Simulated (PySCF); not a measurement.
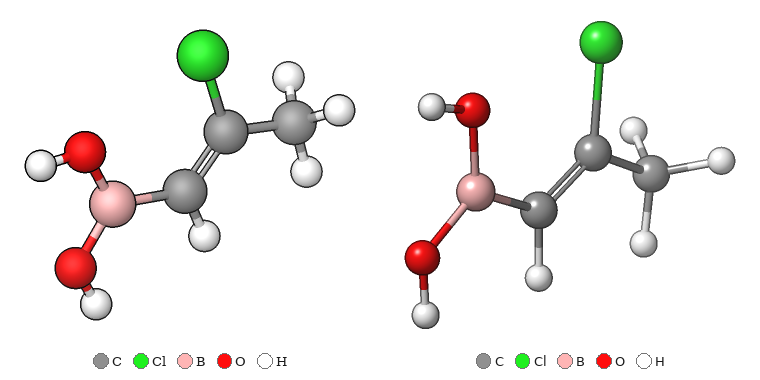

The same structure drawn twice, from different directions.

The computed structure is the end point of a GFN2-xTB optimisation. No frequency run is at hand to confirm it as a minimum.

Description:

Formula C3H6BClO2. As SMILES it reads `C/C(Cl)=C/B(O)O`. It has no ring. Among its groups: alkene, C–Cl bond. Coordination: 1 C tetrahedral; 2 C trigonal planar; 1 B trigonal planar; 2 O bent.

More results for the same structure follow; atom numbers are the same in all pictures, views and colours differ.

## Dipole moment

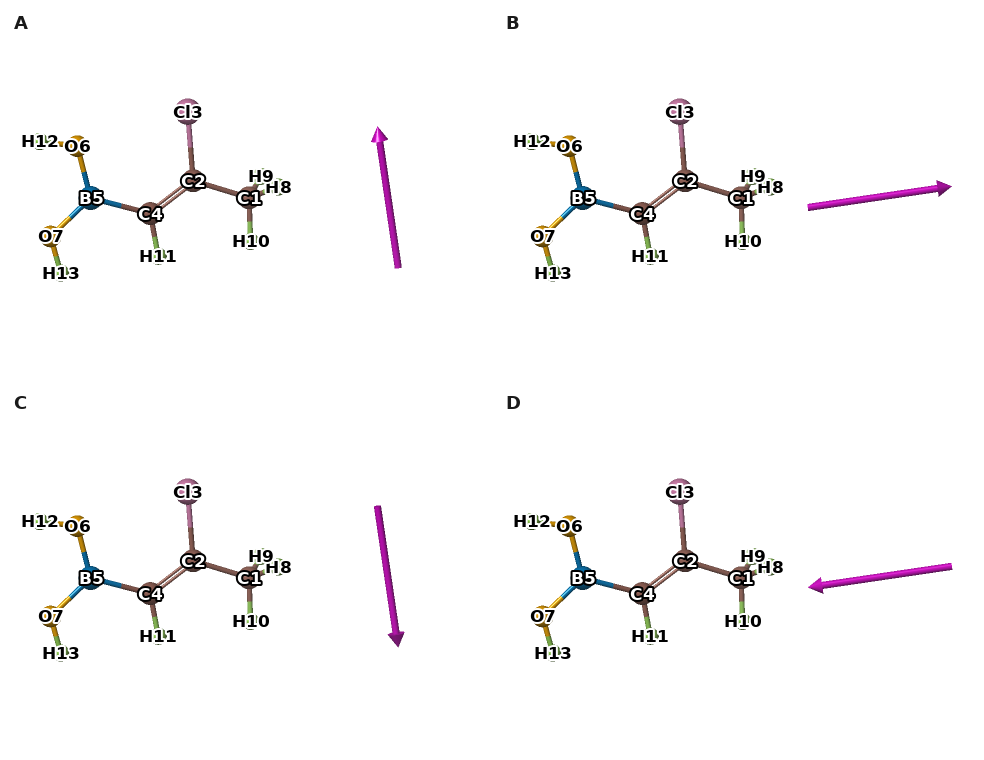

The same molecule four times, each with an arrow. No frequency run is at hand to confirm it as a minimum. Properties computed with ωB97X-D/def2-SVPD, gas phase (PySCF 2.14.0).

Which arrow points along the dipole moment, from the negative to the positive end?

C. The dipole moment is 2.59 D; it points from the side of Cl3, H12 to the side of H10, H11, H13 (the outermost atoms at the two ends).

## Polarisability

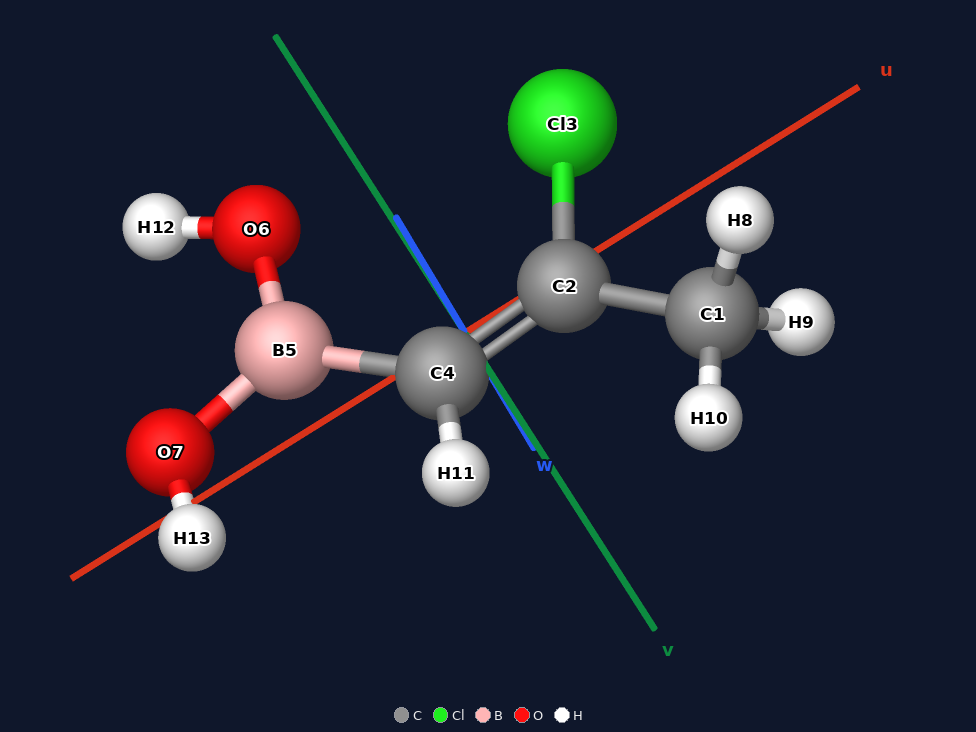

The lines u, v and w are the principal axes of the static dipole polarisability. No frequency run is at hand to confirm it as a minimum. Level of theory: ωB97X-D/def2-SVPD (PySCF 2.14.0).

Along which axis is the molecule most polarisable, and along which least?

Most along u (nearly parallel to the C2–C4 bond), least along w.

Give the three principal values.

u 93.5, v 75.4, w 50.9 bohr³; mean 73.2, anisotropy 37.0 bohr³.

## Excitation

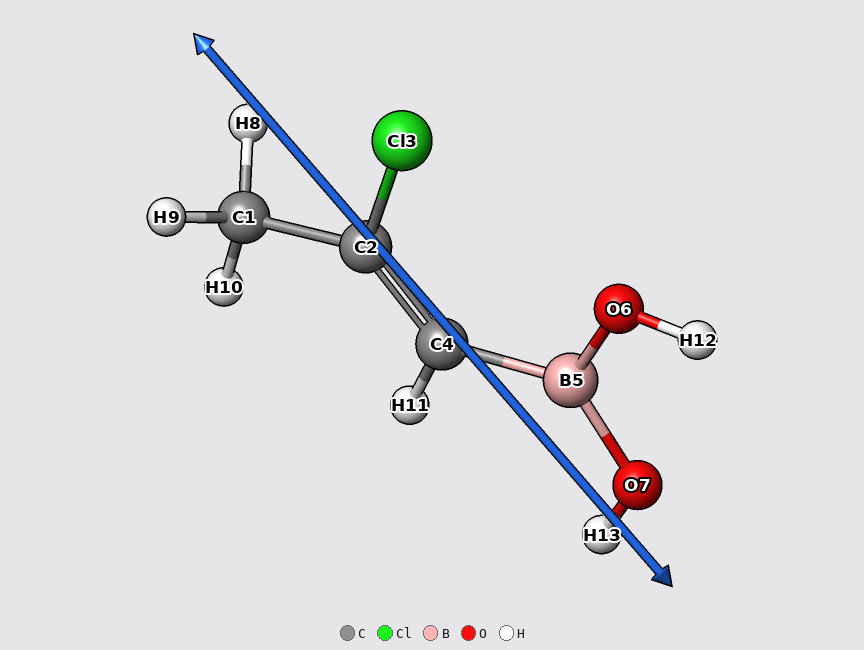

The double arrow shows the direction of the transition dipole to excited singlet state 1 (its length means nothing). No frequency run is at hand to confirm it as a minimum. Level of theory: TDDFT ωB97X-D/def2-SVPD, vertical, gas phase, core orbitals frozen in the response (PySCF 2.14.0).

How is the transition polarised?

Nearly parallel to the C2–C4 bond.

Give its energy, strength and character.

6.06 eV (204 nm), oscillator strength 0.37, mainly HOMO → LUMO (weight 0.97); transition dipole 4.00 D.

The geometry is semi-empirical. Around B such bond lengths and angles can be off by a tenth of an ångström or more and by several degrees, and values that hang on the shape move with them.

Run time: the TDDFT wB97X-D/def2-SVPD run behind this (13 atoms in its input) needed 1.7 min (wall time) on one thread of Intel Xeon at 2.5 GHz, with a peak memory of 0.85 GiB. The host was shared with other jobs, which can slow a run.
